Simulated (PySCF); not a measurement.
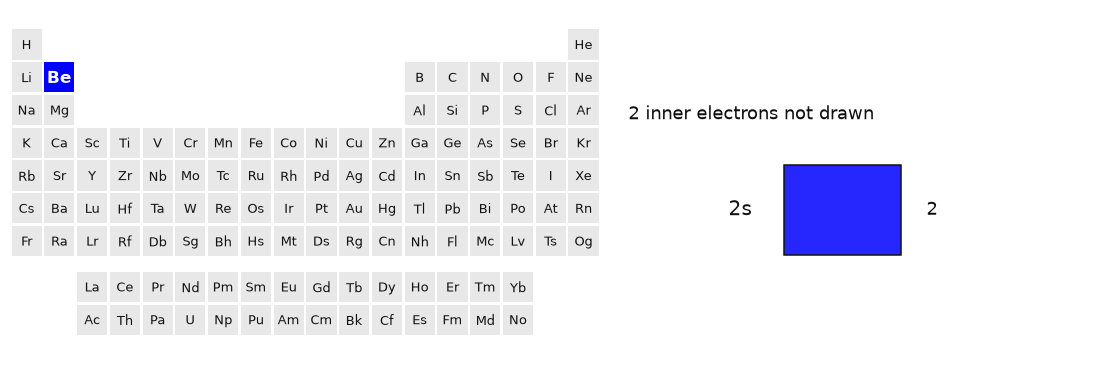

*Left, the place of beryllium in the periodic table; right, the outer shells of the nominal configuration: a box for each of the 2l + 1 orbitals, shaded by the share of the shell that is filled, with the electron count at the right.*

## Atomic calculation for Be

- system: Be, configuration 1s2 2s2, multiplicity 1.
- method: unrestricted MN15, Sapporo-DZP-2012, spin-free X2C-1e, Gaussian nucleus (PySCF)

### Input
```python
from pyscf import gto, scf, dft, mp, cc
import basis_set_exchange as bse
mol = gto.M(atom="Be 0 0 0", charge=0, spin=0, symmetry="D2h",
            basis=gto.basis.parse(bse.get_basis("Sapporo-DZP-2012", elements=["Be"], fmt="nwchem", header=False)),
            nucmod="G")
mf = dft.UKS(mol, xc="MN15").sfx2c1e()
mf.irrep_nelec = {'Ag': (2, 2)}
mf.kernel()
```

The script is an equivalent of what the driver set up; the driver started from orbitals of its own, so the log can be shorter than this script's would be, and it computed the properties (radii, ⟨L²⟩, response) afterwards. It also set what the script leaves out: ang = 26. It held the occupations shell by shell, which the script's counts by irreducible representation don't always enforce.

The run was one of a batch that the task file lists, launched with:
```bash
OMP_NUM_THREADS=1 python <driver script> TASK.json OUT
```

### Output (extracts)
```
damping factor = 0
level_shift factor = 0
DIIS = <class 'pyscf.scf.diis.CDIIS'>
diis_start_cycle = 1
diis_space = 10
diis_damp = 0
SCF conv_tol = 1e-09
SCF conv_tol_grad = None
number electrons alpha = 2  beta = 2
XC functionals = MN15
    H. S. Yu, X. He, S. L. Li, and D. G. Truhlar.,  Chem. Sci. 7, 5032-5051 (2016)
    H. S. Yu, X. He, S. L. Li, and D. G. Truhlar.,  Chem. Sci. 7, 5032-5051 (2016)
cycle= 1 E= -14.6575408327281  delta_E= -0.00163  |g|= 0.0108  |ddm|= 0.0478
cycle= 2 E= -14.657554831015  delta_E= -1.4e-05  |g|= 0.00152  |ddm|= 0.00403
cycle= 3 E= -14.6575551499227  delta_E= -3.19e-07  |g|= 3.77e-05  |ddm|= 0.001
cycle= 4 E= -14.6575551503672  delta_E= -4.45e-10  |g|= 3.19e-06  |ddm|= 6.77e-05
converged SCF energy = -14.6575551503672  <S^2> = -4.4408921e-15  2S+1 = 1
```

### What the run reported

| quantity | value |
| --- | --- |
| outcome | converged |
| total energy | −14.657555 hartree |
| SCF iterations | 4 |
| hardware | 1 thread of Arm Neoverse V1, 23 GiB of memory available, shared host |

### What is odd here

This input holds a deliberate oddity: angular grid far too coarse. The program ran to the end. The state is spherical (⟨L²⟩ = 0), so a coarse angular grid should matter little or not at all here.

Time and hardware: the PySCF run behind this took 0.03 s of wall time on one thread of Arm Neoverse V1. The machine was shared, so the time is rough.
